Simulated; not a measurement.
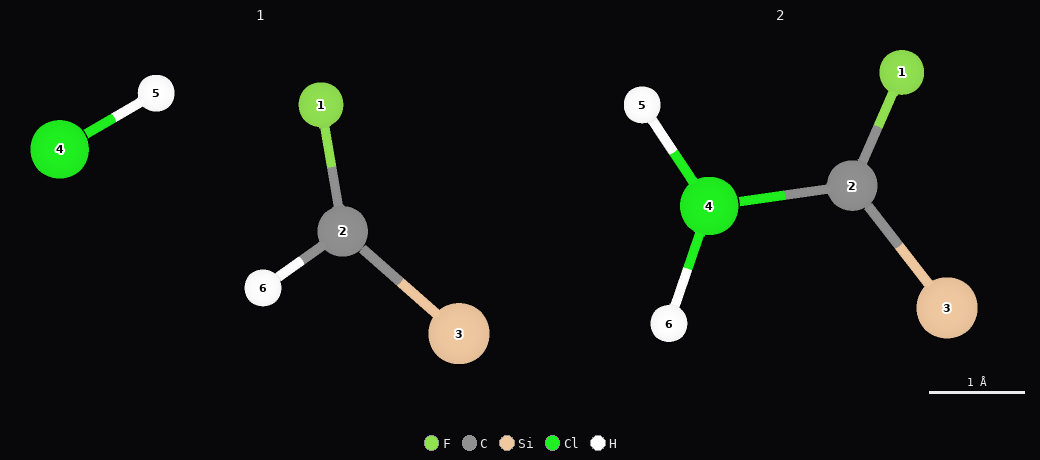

Two geometries of CH$_{2}$ClFSi, drawn at one scale. One is the start of a relaxation, the other its converged end. The picture is a ball-and-stick view, seen at a tilt.

The calculation used RKS PBE-D4/def2-SVP. Set-up: force threshold 0.03 eV/Å; at most 250 steps.

**Which one is relaxed?**

Structure 1 is the relaxed one. Over 47 accepted moves (51 points after the start) the energy falls by 8.625 eV. The largest force component goes from 5.7 to 0.011 eV/Å. The line search rejected the trial steps at points 12, 18, 26, 46 of the run, counted from 0. Cl4 moves most after the best rigid fit: 1.66 Å. By element the largest moves are Cl 1.66 Å, H 1.42 Å, F 0.80 Å, C 0.50 Å, Si 0.47 Å. Among the contacts that change: Si3–Cl4 3.039 → 5.154 Å, C2–Cl4 1.727 → 3.501 Å, C2–H6 2.637 → 1.123 Å, Cl4–H6 1.330 → 2.842 Å. New bonds form: C2–H6 (2.64 → 1.12 Å). Bonds break: C2–Cl4 (1.73 → 3.50 Å), Cl4–H6 (1.33 → 2.84 Å). Among the angles between lasting bonds that change: F1–C2–Si3 112.1° → 138.7°. Cost: 75 s on 2 threads of Arm Neoverse V1 (shared host).
